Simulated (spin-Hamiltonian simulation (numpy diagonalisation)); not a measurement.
# A silicon-centred radical: a simulated EPR spectrum

The curve is the simulated first-derivative EPR signal of a silicon-centred radical in a powder at 9.6 GHz. The parameters are chosen ones, not those of a real sample.

| parameter | value |
| --- | --- |
| electron spin S | 1/2 |
| g along x, y, z | 2.0017, 2.0017, 2.0017 |
| A(²⁹Si) along x, y, z (MHz) | −752, −752, −911 |
| isotopes | natural (4.7 % ²⁹Si) |
| neighbouring atoms | 4 × N, 45.8 MHz (isotropic) and a dipolar part of 2.50 MHz to ¹⁴N |
| microwave frequency (GHz) | 9.6 |
| line width, peak to peak (mT) | 0.29 |

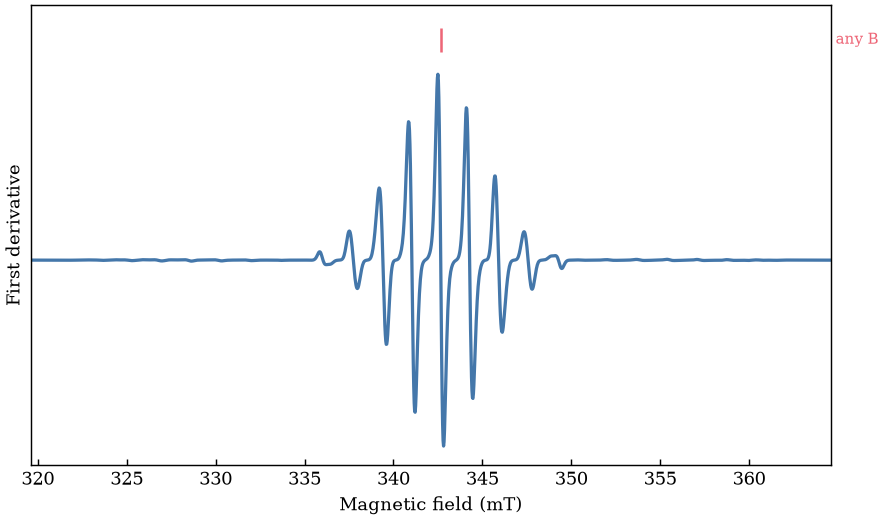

The mark above the curve shows the computed position, which hardly depends on the direction of the field, hyperfine splitting left out, without the splitting by neighbouring nuclei. Only 4.7 % of Si atoms are ²⁹Si, so its hyperfine splitting of 27 to 33 mT shows in weak satellites beside a strong signal from atoms without a nuclear spin. Four equivalent ¹⁴N neighbours divide every line further into 9, 1.6 mT apart on average; the dipolar part of the coupling changes this with the direction of the field and adds shoulders.
